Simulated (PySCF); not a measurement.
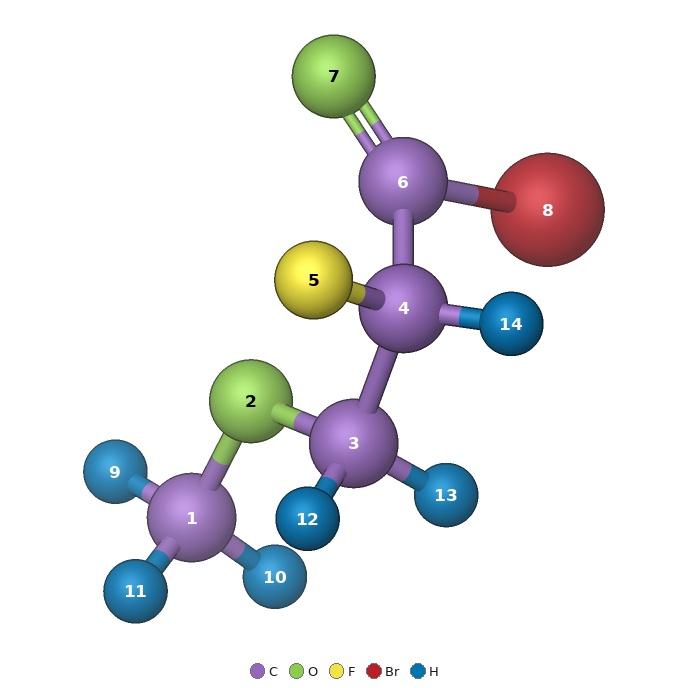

Numbered structure. The computed structure is the end point of a GFN2-xTB optimisation. No frequency run is at hand to confirm it as a minimum.

Give the bond lengths.

```tsv
bond	length (Å)	order
C1–O2	1.408	single
C1–H9	1.087	single
C1–H10	1.096	single
C1–H11	1.096	single
O2–C3	1.404	single
C3–C4	1.534	single
C3–H12	1.100	single
C3–H13	1.101	single
C4–F5	1.368	single
C4–C6	1.507	single
C4–H14	1.099	single
C6–O7	1.173	double
C6–Br8	1.951	single
```

Cost: the run behind this (14 atoms in its input) needed 3.5 min of wall time on one thread (processor not recorded).
